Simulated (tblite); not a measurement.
Frequency calculation, with input and output: C₃H₅F₂

The run: frequency calculation of C₃H₅F₂, multiplicity 2. Method and program: GFN2-xTB harmonic vibrations, gas phase (tblite 0.8.0).

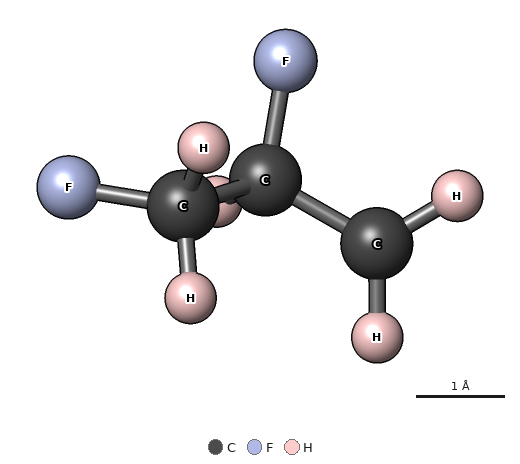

Fig. 1: The input geometry (ball-and-stick view, seen at a tilt).

The input
```
{"job": {"kind": "ir", "xc": "GFN2-xTB", "basis": "xTB"}, "charge": 0, "multiplicity": 2}
C      1.013663    -0.205760     0.771563
C      0.348293     0.351523    -0.410473
F      0.691033     1.676934    -0.571089
C     -1.191788     0.246222    -0.331307
F     -1.745356     0.244490    -1.581722
H      0.922106    -1.248907     0.991634
H      1.606726     0.430061     1.395780
H      0.659545    -0.156591    -1.342054
H     -1.596088     1.108240     0.206801
H     -1.486034    -0.689615     0.151532
```

The first line tells a small driver script what to run in tblite; the rest is the geometry in Å.

Machine: 1 CPU thread, shared host.

Launched with:
```bash
OMP_NUM_THREADS=1 python <driver script> task.json out
```

Output
```
mode    cm-1     km/mol
  1      72.0      8.06
  2     148.0      2.14
  3     261.1      2.11
  4     351.5      3.44
  5     414.2      5.49
  6     456.0     78.92
  7     526.4     13.71
  8     857.1     30.51
  9     895.3      3.07
 10     972.1      6.34
 11    1048.3     91.82
 12    1085.2     50.63
 13    1142.7      4.70
 14    1180.2     13.09
 15    1207.3      7.72
 16    1268.0     17.82
 17    1302.9      7.48
 18    1360.4      4.93
 19    1413.4      2.61
 20    2798.5     12.56
 21    2967.2     19.07
 22    2971.2     12.93
 23    3158.8      3.04
 24    3215.3      7.82
ZPE 185.858  H(298)-E 204.539  G(298)-E 107.119 kJ/mol  S 326.75 J/(mol K)
```

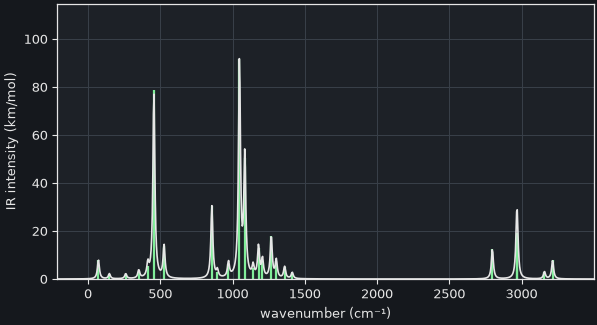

Fig. 2: Harmonic infrared spectrum, unscaled: sticks (degenerate modes added up, dark ones marked on the axis) with a Lorentzian envelope of 16 cm⁻¹ full width, scaled to the tallest stick. 24 modes from 72 to 3215 cm⁻¹, none imaginary. The strongest line is at 1048 cm⁻¹ (92 km/mol).

Key numbers

```json
{"quantity": "outcome", "value": "converged"}
{"quantity": "total energy", "value": "−499.1683 eV"}
{"quantity": "zero-point energy", "value": "44.4210 kcal/mol"}
{"quantity": "peak memory", "value": "0.63 GiB"}
```

The GFN2-xTB harmonic vibrations run behind this (10 atoms in its input) took 0.35 s of wall time on one thread of Arm Neoverse N1. The machine was shared with other jobs, which can slow a run.
